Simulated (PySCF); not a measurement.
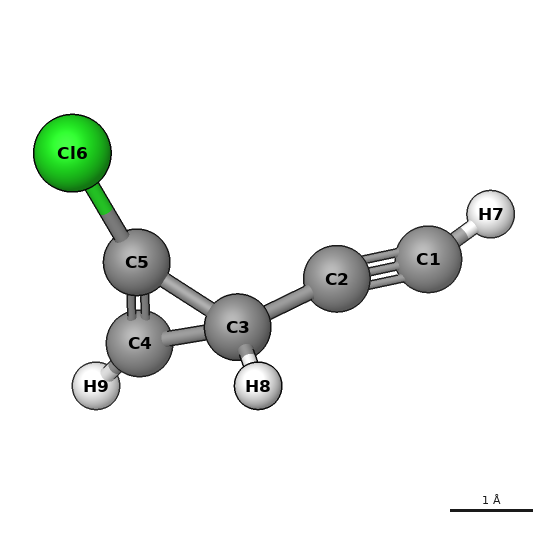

Geometry: a distorted geometry made from a computed GFN2-xTB structure, not a minimum.

List the bonds and their lengths.

```tsv
bond	length (Å)	order
C1–C2	1.229	triple
C1–H7	1.010	single
C2–C3	1.475	single
C3–C4	1.488	single
C3–C5	1.475	single
C3–H8	1.053	single
C4–C5	1.274	double
C4–H9	1.073	single
C5–Cl6	1.778	single
```

The PBE0/pcSseg-1 NMR shielding run behind this (9 atoms in its input) took 7.5 s on one thread (processor not recorded).
